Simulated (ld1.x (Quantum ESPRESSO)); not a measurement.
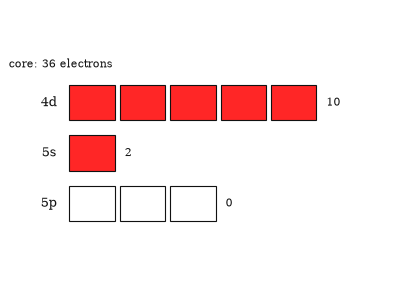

The valence shells of the reference configuration: a box for each of the 2l + 1 orbitals, shaded by the share of the shell that is filled, with the electron count at the right.

Pseudopotential generation: Cd (part 1 of 2)

- system: cadmium (Cd, Z = 48), core [Kr], reference valence 4d10 5s2 5p0, valence charge 12.
- method: RRKJ potential, LDA (PZ), scalar-relativistic, made with ld1.x (Quantum ESPRESSO) 7.5

Input:
```
 &input
   title='Cd', zed=48., rel=1, dft='PZ', iswitch=3,
   config='[Kr] 4d10 5s2 5p0',
   nld=3, rlderiv=2.70, eminld=-3.0, emaxld=5.0, deld=0.02
 /
 &inputp
   pseudotype=2, tm=.false., rho0=0.005, lloc=-2, rcloc=1.25,
   nlcc=.true., new_core_ps=.true., rcore=0.80,
   file_pseudopw='Cd.UPF', file_wfcaegen='ae.wfc', file_wfcncgen='nc.wfc', file_beta='beta', file_chi='chi'
 /
3
5S  1  0   2.00   0.00  2.45  2.45  0.0
5P  2  1   0.00   0.00  2.50  2.50  0.0
4D  3  2  10.00   0.00  1.45  1.45  0.0
 &test
   configts(1)='4d10 5s2 5p0'
 /
```

Input of the test run:
```
 &input
   title='Cd', zed=48., rel=1, dft='PZ', iswitch=2,
   config='[Kr] 4d10 5s2 5p0'
 /
 &test
   file_pseudo='Cd.UPF', nconf=10,
   configts(1)='4d10 5s2 5p0',
   configts(2)='4d10 5s1 5p0',
   configts(3)='4d10 5s0 5p0',
   configts(4)='4d9 5s0 5p0',
   configts(5)='4d10 5s0 5p2',
   configts(6)='4d9 5s2 5p0',
   configts(7)='4d10 5s1.5 5p0',
   configts(8)='4d9 5s2 5p1',
   configts(9)='4d10 5s1 5p0', lsdts(9)=1,
   configts(10)='4d9 5s0 5p0', lsdts(10)=1
 /
```

Hardware: 1 CPU thread, shared host.

Command:
```bash
ld1.x < Cd.in > Cd.out
```

Output:
```
     Program LD1 v.7.5
     --------------------------- All-electron run ----------------------------

     Cd
     scalar relativistic calculation

     atomic number is 48.00
     dft =PZ   lsd =0 sic =0 latt =0  beta=0.20 tr2=1.0E-14
     Exchange-correlation= PZ
                           (   1   1   0   0   0   0   0)
     mesh =1239 r(mesh) =  99.86297 a.u. xmin = -7.00 dx = 0.01250
     1 Ry =  13.60569312 eV, c = 137.03599908

     n l     nl                  e(Ry)          e(Ha)          e(eV)
     1 0     1S 1( 2.00)     -1947.2329      -973.6165    -26493.4535
     2 0     2S 1( 2.00)      -289.1580      -144.5790     -3934.1949
     2 1     2P 1( 6.00)      -259.6260      -129.8130     -3532.3916
     3 0     3S 1( 2.00)       -53.8567       -26.9283      -732.7574
     3 1     3P 1( 6.00)       -44.1687       -22.0843      -600.9454
     4 0     4S 1( 2.00)        -7.7793        -3.8896      -105.8426
     4 1     4P 1( 6.00)        -4.9234        -2.4617       -66.9860
     3 2     3D 1(10.00)       -28.9592       -14.4796      -394.0100
     4 2     4D 1(10.00)        -0.8743        -0.4372       -11.8957
     5 0     5S 1( 2.00)        -0.4381        -0.2191        -5.9613
     5 1     5P 1( 0.00)        -0.0978        -0.0489        -1.3302

     final scf error:  7.2E-15 reached in  24 iterations

     Etot =  -11179.219158 Ry,   -5589.609579 Ha, -152101.025213 eV

     Ekin =   11629.873110 Ry,    5814.936555 Ha,  158232.484588 eV
     Encl =  -27039.620360 Ry,  -13519.810180 Ha, -367892.776776 eV
     Eh   =    4528.931538 Ry,    2264.465769 Ha,   61619.252685 eV
     Exc  =    -298.403446 Ry,    -149.201723 Ha,   -4059.985710 eV

     normalization and overlap integrals

     s(1S/1S) =  1.000000  <r> =   0.0304  <r2> =    0.0013  r(max) =   0.0198
     s(2S/2S) =  1.000000  <r> =   0.1318  <r2> =    0.0205  r(max) =   0.1112
     s(2P/2P) =  1.000000  <r> =   0.1149  <r2> =    0.0161  r(max) =   0.0888
     s(3S/3S) =  1.000000  <r> =   0.3590  <r2> =    0.1474  r(max) =   0.3259
     s(3P/3P) =  1.000000  <r> =   0.3576  <r2> =    0.1484  r(max) =   0.3178
     s(4S/4S) =  1.000000  <r> =   0.8784  <r2> =    0.8751  r(max) =   0.7916
     s(4P/4P) =  1.000000  <r> =   0.9598  <r2> =    1.0568  r(max) =   0.8427
     s(3D/3D) =  1.000000  <r> =   0.3350  <r2> =    0.1335  r(max) =   0.2668
     s(4D/4D) =  1.000000  <r> =   1.2925  <r2> =    2.0445  r(max) =   0.9790
     s(5S/5S) =  1.000000  <r> =   2.8667  <r2> =    9.5110  r(max) =   2.3194
     s(5P/5P) =  1.000000  <r> =   4.3420  <r2> =   22.6485  r(max) =   3.2505

     ------------------------ End of All-electron run ------------------------

     --------------------- Generating NC pseudopotential ---------------------

      Generating local potential from pseudized AE potential:
      Matching radius rcloc =   1.2500
      Enforcing V''(0)=0 (lloc=-2)

      Local pseudo, rcloc= 1.257 Estimated cut-off energy=    20.35 Ry

      Computing core charge for nlcc:

       r > 0.80 : true rho core
      Core charge pseudized with two Bessel functions
      Integrated core pseudo-charge :  11.50

      Wfc   5S  rcut= 2.469  Estimated cut-off energy=        7.43 Ry
      Using 4 Bessel functions for this wfc, rho(0) = 0.005
      This function has    0 nodes for 0 < r <    2.469

      Wfc   5P  rcut= 2.469  Estimated cut-off energy=       27.97 Ry
      This function has    0 nodes for 0 < r <    2.469

      Wfc   4D  rcut= 1.461  Estimated cut-off energy=      109.79 Ry
      This function has    0 nodes for 0 < r <    1.461

     ------------------- End of pseudopotential generation -------------------

     --------------------------- All-electron run ----------------------------

     Cd
     scalar relativistic calculation

     atomic number is 48.00
     dft =PZ   lsd =0 sic =0 latt =0  beta=0.20 tr2=1.0E-14
     Exchange-correlation= PZ
                           (   1   1   0   0   0   0   0)
     mesh =1239 r(mesh) =  99.86297 a.u. xmin = -7.00 dx = 0.01250
     1 Ry =  13.60569312 eV, c = 137.03599908

     n l     nl                  e(Ry)          e(Ha)          e(eV)
     1 0     1S 1( 2.00)     -1947.2329      -973.6165    -26493.4535
     2 0     2S 1( 2.00)      -289.1580      -144.5790     -3934.1949
     2 1     2P 1( 6.00)      -259.6260      -129.8130     -3532.3916
     3 0     3S 1( 2.00)       -53.8567       -26.9283      -732.7574
     3 1     3P 1( 6.00)       -44.1687       -22.0843      -600.9454
     4 0     4S 1( 2.00)        -7.7793        -3.8896      -105.8426
     4 1     4P 1( 6.00)        -4.9234        -2.4617       -66.9860
     3 2     3D 1(10.00)       -28.9592       -14.4796      -394.0100
     4 2     4D 1(10.00)        -0.8743        -0.4372       -11.8957
     5 0     5S 1( 2.00)        -0.4381        -0.2191        -5.9613
     5 1     5P 1( 0.00)        -0.0978        -0.0489        -1.3302

     final scf error:  7.2E-15 reached in  24 iterations

     Etot =  -11179.219158 Ry,   -5589.609579 Ha, -152101.025213 eV

     Ekin =   11629.873110 Ry,    5814.936555 Ha,  158232.484588 eV
     Encl =  -27039.620360 Ry,  -13519.810180 Ha, -367892.776776 eV
     Eh   =    4528.931538 Ry,    2264.465769 Ha,   61619.252685 eV
     Exc  =    -298.403446 Ry,    -149.201723 Ha,   -4059.985710 eV

     normalization and overlap integrals

     s(1S/1S) =  1.000000  <r> =   0.0304  <r2> =    0.0013  r(max) =   0.0198
     s(2S/2S) =  1.000000  <r> =   0.1318  <r2> =    0.0205  r(max) =   0.1112
     s(2P/2P) =  1.000000  <r> =   0.1149  <r2> =    0.0161  r(max) =   0.0888
     s(3S/3S) =  1.000000  <r> =   0.3590  <r2> =    0.1474  r(max) =   0.3259
     s(3P/3P) =  1.000000  <r> =   0.3576  <r2> =    0.1484  r(max) =   0.3178
     s(4S/4S) =  1.000000  <r> =   0.8784  <r2> =    0.8751  r(max) =   0.7916
     s(4P/4P) =  1.000000  <r> =   0.9598  <r2> =    1.0568  r(max) =   0.8427
     s(3D/3D) =  1.000000  <r> =   0.3350  <r2> =    0.1335  r(max) =   0.2668
     s(4D/4D) =  1.000000  <r> =   1.2925  <r2> =    2.0445  r(max) =   0.9790
     s(5S/5S) =  1.000000  <r> =   2.8667  <r2> =    9.5110  r(max) =   2.3194
     s(5P/5P) =  1.000000  <r> =   4.3420  <r2> =   22.6485  r(max) =   3.2505

     ------------------------ End of All-electron run ------------------------

     Computing logarithmic derivative in   2.71168
     Computing logarithmic derivative in   2.71168
     Computing the partial wave expansion
     R is outside the sphere for l=    0 j= 0.00
     R is outside the sphere for l=    1 j= 0.00
     R is outside the sphere for l=    2 j= 0.00

     ---------------------- Testing the pseudopotential ----------------------

     Cd
     scalar relativistic calculation

     atomic number is 48.00   valence charge is 12.00
     dft =PZ   lsd =0 sic =0 latt =0  beta=0.20 tr2=1.0E-14
     mesh =1239 r(mesh) =  99.86297 xmin = -7.00 dx = 0.01250

     n l     nl             e AE (Ry)        e PS (Ry)    De AE-PS (Ry)
     3 2     4D   1(10.00)       -0.87432       -0.87433        0.00001
     1 0     5S   1( 2.00)       -0.43815       -0.43815        0.00000
     2 1     5P   1( 0.00)       -0.09777       -0.09777       -0.00000

     eps = 5.9E-16  iter =  4

     Etot =  -11179.219158 Ry,   -5589.609579 Ha, -152101.025213 eV
     Etotps =  -115.604535 Ry,     -57.802267 Ha,   -1572.879824 eV

     Ekin =      76.488391 Ry,      38.244196 Ha,    1040.677577 eV
     Encl =    -225.051339 Ry,    -112.525669 Ha,   -3061.979455 eV
     Ehrt =      86.750101 Ry,      43.375050 Ha,    1180.295250 eV
     Ecxc =     -40.207022 Ry,     -20.103511 Ha,    -547.044400 eV
     (Ecc =     -21.390115 Ry,     -10.695058 Ha,    -291.027346 eV)
     Epseu=     -13.584666 Ry,      -6.792333 Ha,    -184.828794 eV

     ---------------------- End of pseudopotential test ----------------------
```

Output of the test run (extracts):
```
     ---------------------- Testing the pseudopotential ----------------------

     Cd
     scalar relativistic calculation

     atomic number is 48.00   valence charge is 12.00
     dft =PZ   lsd =0 sic =0 latt =0  beta=0.20 tr2=1.0E-14
     mesh =1239 r(mesh) =  99.86297 xmin = -7.00 dx = 0.01250

     n l     nl             e AE (Ry)        e PS (Ry)    De AE-PS (Ry)
     3 2     4D   1(10.00)       -0.87432       -0.87433        0.00001
     1 0     5S   1( 2.00)       -0.43815       -0.43815        0.00000
     2 1     5P   1( 0.00)       -0.09777       -0.09777       -0.00000

     eps = 2.6E-15  iter = 13

     Etot =  -11179.219158 Ry,   -5589.609579 Ha, -152101.025213 eV
     Etotps =  -115.604533 Ry,     -57.802267 Ha,   -1572.879803 eV

     Ekin =      76.488393 Ry,      38.244197 Ha,    1040.677605 eV
     Encl =    -225.051339 Ry,    -112.525669 Ha,   -3061.979453 eV
     Ehrt =      86.750100 Ry,      43.375050 Ha,    1180.295244 eV
     Ecxc =     -40.207022 Ry,     -20.103511 Ha,    -547.044400 eV
     (Ecc =     -21.390115 Ry,     -10.695058 Ha,    -291.027346 eV)
     Epseu=     -13.584666 Ry,      -6.792333 Ha,    -184.828799 eV

     ---------------------- End of pseudopotential test ----------------------

     ---------------------- Testing the pseudopotential ----------------------

     Cd
     scalar relativistic calculation

     atomic number is 48.00   valence charge is 12.00
     dft =PZ   lsd =0 sic =0 latt =0  beta=0.20 tr2=1.0E-14
     mesh =1239 r(mesh) =  99.86297 xmin = -7.00 dx = 0.01250

     n l     nl             e AE (Ry)        e PS (Ry)    De AE-PS (Ry)
     3 2     4D   1(10.00)       -1.52467       -1.52242       -0.00225
     1 0     5S   1( 1.00)       -0.98913       -0.99005        0.00091
     2 1     5P   1( 0.00)       -0.55977       -0.56162        0.00186

     eps = 4.2E-16  iter = 12

     Etot =  -11178.511514 Ry,   -5589.255757 Ha, -152091.397234 eV
     Etotps =  -114.896391 Ry,     -57.448196 Ha,   -1563.245042 eV
     dEtot_ae =       0.707643 Ry
     dEtot_ps =       0.708142 Ry,   Delta E=      -0.000498 Ry

     Ekin =      77.035944 Ry,      38.517972 Ha,    1048.127420 eV
     Encl =    -217.350252 Ry,    -108.675126 Ha,   -2957.200833 eV
     Ehrt =      79.306112 Ry,      39.653056 Ha,    1079.014619 eV
     Ecxc =     -39.771531 Ry,     -19.885766 Ha,    -541.119247 eV
     (Ecc =     -21.390115 Ry,     -10.695058 Ha,    -291.027346 eV)
     Epseu=     -14.116664 Ry,      -7.058332 Ha,    -192.067002 eV

     ---------------------- End of pseudopotential test ----------------------

     ---------------------- Testing the pseudopotential ----------------------

     Cd
     scalar relativistic calculation

     atomic number is 48.00   valence charge is 12.00
     dft =PZ   lsd =0 sic =0 latt =0  beta=0.20 tr2=1.0E-14
     mesh =1239 r(mesh) =  99.86297 xmin = -7.00 dx = 0.01250

     n l     nl             e AE (Ry)        e PS (Ry)    De AE-PS (Ry)
     3 2     4D   1(10.00)       -2.25686       -2.25172       -0.00514  !
     1 0     5S   1( 0.00)       -1.59176       -1.59498        0.00322
     2 1     5P   1( 0.00)       -1.08233       -1.09833        0.01600  !

     eps = 5.7E-16  iter = 10

     Etot =  -11177.223819 Ry,   -5588.611909 Ha, -152073.877243 eV
     Etotps =  -113.606587 Ry,     -56.803294 Ha,   -1545.696360 eV
     dEtot_ae =       1.995339 Ry
     dEtot_ps =       1.997946 Ry,   Delta E=      -0.002607 Ry

     Ekin =      77.743204 Ry,      38.871602 Ha,    1057.750178 eV
     Encl =    -208.658135 Ry,    -104.329068 Ha,   -2838.938558 eV
     Ehrt =      71.563239 Ry,      35.781619 Ha,     973.667467 eV
     Ecxc =     -39.303269 Ry,     -19.651635 Ha,    -534.748217 eV
     (Ecc =     -21.390115 Ry,     -10.695058 Ha,    -291.027346 eV)
     Epseu=     -14.951626 Ry,      -7.475813 Ha,    -203.427231 eV

     ---------------------- End of pseudopotential test ----------------------

     ---------------------- Testing the pseudopotential ----------------------

     Cd
     scalar relativistic calculation

     atomic number is 48.00   valence charge is 12.00
     dft =PZ   lsd =0 sic =0 latt =0  beta=0.20 tr2=1.0E-14
     mesh =1239 r(mesh) =  99.86297 xmin = -7.00 dx = 0.01250

     n l     nl             e AE (Ry)        e PS (Ry)    De AE-PS (Ry)
     3 2     4D   1( 9.00)       -3.38495       -3.39396        0.00901  !
     1 0     5S   1( 0.00)       -2.39505       -2.39492       -0.00013
     2 1     5P   1( 0.00)       -1.78799       -2.12287        0.33488  !

     eps = 5.6E-16  iter = 10

     Etot =  -11174.412074 Ry,   -5587.206037 Ha, -152035.621508 eV
     Etotps =  -110.793465 Ry,     -55.396732 Ha,   -1507.421882 eV
     dEtot_ae =       4.807084 Ry
     dEtot_ps =       4.811068 Ry,   Delta E=      -0.003985 Ry

     Ekin =      74.494018 Ry,      37.247009 Ha,    1013.542752 eV
     Encl =    -193.157803 Ry,     -96.578902 Ha,   -2628.045794 eV
     Ehrt =      60.469742 Ry,      30.234871 Ha,     822.732755 eV
     Ecxc =     -38.032358 Ry,     -19.016179 Ha,    -517.456586 eV
     (Ecc =     -21.390115 Ry,     -10.695058 Ha,    -291.027346 eV)
     Epseu=     -14.567065 Ry,      -7.283532 Ha,    -198.195009 eV

     ---------------------- End of pseudopotential test ----------------------

     ---------------------- Testing the pseudopotential ----------------------

     Cd
     scalar relativistic calculation

     atomic number is 48.00   valence charge is 12.00
     dft =PZ   lsd =0 sic =0 latt =0  beta=0.20 tr2=1.0E-14
     mesh =1239 r(mesh) =  99.86297 xmin = -7.00 dx = 0.01250

     n l     nl             e AE (Ry)        e PS (Ry)    De AE-PS (Ry)
     3 2     4D   1(10.00)       -1.12971       -1.12453       -0.00518  !
     1 0     5S   1( 0.00)       -0.60459       -0.60275       -0.00185
     2 1     5P   1( 2.00)       -0.21664       -0.21575       -0.00088

     eps = 9.3E-15  iter = 17

     Etot =  -11178.490547 Ry,   -5589.245273 Ha, -152091.111956 eV
     Etotps =  -114.876229 Ry,     -57.438114 Ha,   -1562.970718 eV
     dEtot_ae =       0.728611 Ry
     dEtot_ps =       0.728304 Ry,   Delta E=       0.000307 Ry

     Ekin =      77.590303 Ry,      38.795151 Ha,    1055.669848 eV
     Encl =    -222.069138 Ry,    -111.034569 Ha,   -3021.404541 eV
     Ehrt =      83.881754 Ry,      41.940877 Ha,    1141.269406 eV
     Ecxc =     -39.950032 Ry,     -19.975016 Ha,    -543.547874 eV
     (Ecc =     -21.390115 Ry,     -10.695058 Ha,    -291.027346 eV)
     Epseu=     -14.329116 Ry,      -7.164558 Ha,    -194.957558 eV

     ---------------------- End of pseudopotential test ----------------------

     ---------------------- Testing the pseudopotential ----------------------

     Cd
     scalar relativistic calculation

     atomic number is 48.00   valence charge is 12.00
     dft =PZ   lsd =0 sic =0 latt =0  beta=0.20 tr2=1.0E-14
     mesh =1239 r(mesh) =  99.86297 xmin = -7.00 dx = 0.01250

     n l     nl             e AE (Ry)        e PS (Ry)    De AE-PS (Ry)
     3 2     4D   1( 9.00)       -1.81906       -1.83473        0.01568  !
     1 0     5S   1( 2.00)       -1.09924       -1.09670       -0.00254
     2 1     5P   1( 0.00)       -0.63232       -0.64996        0.01764  !

     eps = 1.2E-15  iter = 22

     Etot =  -11177.885453 Ry,   -5588.942727 Ha, -152082.879240 eV
     Etotps =  -114.263680 Ry,     -57.131840 Ha,   -1554.636563 eV
     dEtot_ae =       1.333704 Ry
     dEtot_ps =       1.340853 Ry,   Delta E=      -0.007149 Ry

     Ekin =      73.494773 Ry,      36.747386 Ha,     999.947326 eV
     Encl =    -211.937271 Ry,    -105.968635 Ha,   -2883.553467 eV
     Ehrt =      76.104972 Ry,      38.052486 Ha,    1035.460895 eV
     Ecxc =     -39.122675 Ry,     -19.561337 Ha,    -532.291107 eV
     (Ecc =     -21.390115 Ry,     -10.695058 Ha,    -291.027346 eV)
     Epseu=     -12.803479 Ry,      -6.401740 Ha,    -174.200209 eV

     ---------------------- End of pseudopotential test ----------------------

     ---------------------- Testing the pseudopotential ----------------------

     Cd
     scalar relativistic calculation

     atomic number is 48.00   valence charge is 12.00
     dft =PZ   lsd =0 sic =0 latt =0  beta=0.20 tr2=1.0E-14
     mesh =1239 r(mesh) =  99.86297 xmin = -7.00 dx = 0.01250

     n l     nl             e AE (Ry)        e PS (Ry)    De AE-PS (Ry)
     3 2     4D   1(10.00)       -1.18741       -1.18637       -0.00104
     1 0     5S   1( 1.50)       -0.70486       -0.70519        0.00034
     2 1     5P   1( 0.00)       -0.31718       -0.31758        0.00040

     eps = 1.4E-15  iter = 12

     Etot =  -11178.934303 Ry,   -5589.467152 Ha, -152097.149573 eV
     Etotps =  -115.319543 Ry,     -57.659771 Ha,   -1569.002308 eV
     dEtot_ae =       0.284854 Ry
     dEtot_ps =       0.284991 Ry,   Delta E=      -0.000136 Ry

     Ekin =      76.742136 Ry,      38.371068 Ha,    1044.129957 eV
     Encl =    -221.345836 Ry,    -110.672918 Ha,   -3011.563523 eV
     Ehrt =      83.094813 Ry,      41.547406 Ha,    1130.562522 eV
     Ecxc =     -39.996341 Ry,     -19.998170 Ha,    -544.177940 eV
     (Ecc =     -21.390115 Ry,     -10.695058 Ha,    -291.027346 eV)
     Epseu=     -13.814315 Ry,      -6.907157 Ha,    -187.953325 eV

     ---------------------- End of pseudopotential test ----------------------

     ---------------------- Testing the pseudopotential ----------------------

     Cd
     scalar relativistic calculation

     atomic number is 48.00   valence charge is 12.00
     dft =PZ   lsd =0 sic =0 latt =0  beta=0.20 tr2=1.0E-14
     mesh =1239 r(mesh) =  99.86297 xmin = -7.00 dx = 0.01250

     n l     nl             e AE (Ry)        e PS (Ry)    De AE-PS (Ry)
     3 2     4D   1( 9.00)       -1.27538       -1.27353       -0.00185
     1 0     5S   1( 2.00)       -0.60735       -0.59744       -0.00991  !
     2 1     5P   1( 1.00)       -0.19877       -0.19563       -0.00314

     eps = 3.1E-15  iter = 17

     Etot =  -11178.293540 Ry,   -5589.146770 Ha, -152088.431551 eV
     Etotps =  -114.673449 Ry,     -57.336725 Ha,   -1560.211759 eV
     dEtot_ae =       0.925617 Ry
     dEtot_ps =       0.931084 Ry,   Delta E=      -0.005467 Ry

     Ekin =      73.474858 Ry,      36.737429 Ha,     999.676376 eV
     Encl =    -218.717743 Ry,    -109.358871 Ha,   -2975.806490 eV
     Ehrt =      82.481546 Ry,      41.240773 Ha,    1122.218607 eV
     Ecxc =     -39.504560 Ry,     -19.752280 Ha,    -537.486915 eV
     (Ecc =     -21.390115 Ry,     -10.695058 Ha,    -291.027346 eV)
     Epseu=     -12.407551 Ry,      -6.203776 Ha,    -168.813338 eV

     ---------------------- End of pseudopotential test ----------------------
```

(Continued in part 2.) Outcome of the run: generated, with a ghost state.

Cost: the run behind this took 1.9 s of wall time on one thread (processor not recorded).
